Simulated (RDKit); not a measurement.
**Geometry relaxation of C3H8OSi**

System: C3H8OSi.
Method: MMFF94 (RDKit 2026.09.1).

The geometry comes from this level: PBE0-D4/def2-TZVP.

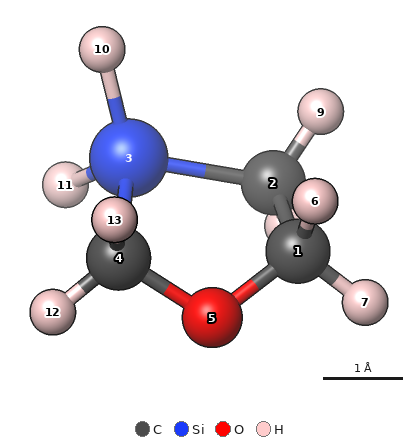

Fig. 1: The input geometry (ball-and-stick view, seen at a tilt; atoms are numbered from 1 in the order of the input). Bond lengths as drawn: C–C 1.53 Å, C–H 1.09 to 1.10 Å, C–O 1.41 to 1.42 Å, C–Si 1.89 to 1.90 Å and H–Si 1.49 Å.

Summary:

| quantity | value |
| --- | --- |
| outcome | converged |
| total energy | 0.037855 hartree |
| hardware | 1 thread of Arm Neoverse V2, 24 GiB of memory available, shared host |
| peak memory | 0.073 GiB |

Input (job.py):
```python
# MMFF94 minimise with RDKit
import json
import numpy as np
from rdkit import Chem
from rdkit.Chem import AllChem
from rdkit.Chem import rdDetermineBonds

molecule = Chem.MolFromXYZFile("mol.xyz")
rdDetermineBonds.DetermineBonds(molecule, charge=0)
print("perceived SMILES:", Chem.MolToSmiles(Chem.RemoveHs(molecule)))
symbols = [a.GetSymbol() for a in molecule.GetAtoms()]
start = molecule.GetConformer().GetPositions().copy()

props = AllChem.MMFFGetMoleculeProperties(molecule, mmffVariant="MMFF94")
ff = AllChem.MMFFGetMoleculeForceField(molecule, props)
e0 = ff.CalcEnergy()
print(f"start   E = {e0:.5f} kcal/mol")
path, flag, n = [], 1, 0
while flag and n < 2000:
    flag = ff.Minimize(maxIts=50, forceTol=0.0001)
    n += 50
    path.append((n, ff.CalcEnergy(), molecule.GetConformer().GetPositions().tolist()))
    print(f"{n:5d}   E = {path[-1][1]:.5f} kcal/mol")
print("converged" if flag == 0 else "iteration limit reached")
final = molecule.GetConformer().GetPositions()
for a, p in zip(symbols, final):
    print(f"{a:<2} {p[0]:11.5f} {p[1]:11.5f} {p[2]:11.5f}")
print(f"energy gained {e0 - path[-1][1]:.4f} kcal/mol")
json.dump(dict(symbols=symbols, start=start.tolist(), start_energy=e0, energy=path[-1][1], final=final.tolist(), path=path, success=flag == 0), open("results.json", "w"))
```

File mol.xyz:
```
13

C     -1.055600     0.828700    -0.142400
C     -0.677400    -0.033300     1.066600
Si     0.957500    -0.786600     0.504800
C      0.733100    -0.143300    -1.272700
O     -0.646400     0.196600    -1.339000
H     -0.578400     1.817600    -0.059000
H     -2.132800     0.980700    -0.231000
H     -1.420100    -0.818400     1.226500
H     -0.603100     0.555300     1.982400
H      2.156300    -0.232500     1.191700
H      0.994800    -2.269400     0.609300
H      0.932900    -0.871100    -2.059800
H      1.359600     0.741200    -1.462700
```

Launch command:
```bash
python job.py
```

The program's output:
```
perceived SMILES: C1C[SiH2]CO1
start   E = 26.76309 kcal/mol
   50   E = 23.75454 kcal/mol
converged
C     -1.03270     0.90152    -0.10892
C     -0.69667    -0.09073     1.01602
Si     1.01173    -0.76584     0.51724
C      0.69717    -0.19117    -1.26280
O     -0.65306     0.32262    -1.37487
H     -0.49584     1.85092     0.01381
H     -2.10471     1.12082    -0.13135
H     -1.40824    -0.92286     1.00621
H     -0.70449     0.38344     2.00049
H      2.11119    -0.00574     1.16938
H      1.09575    -2.24157     0.68042
H      0.81132    -1.00941    -1.97909
H      1.38893     0.61349    -1.53185
energy gained 3.0085 kcal/mol
```

Time and hardware: the RDKit run behind this (13 atoms in its input) took 0.18 s of wall time on one thread of Arm Neoverse V2. The machine was shared with other jobs, which can slow a run.
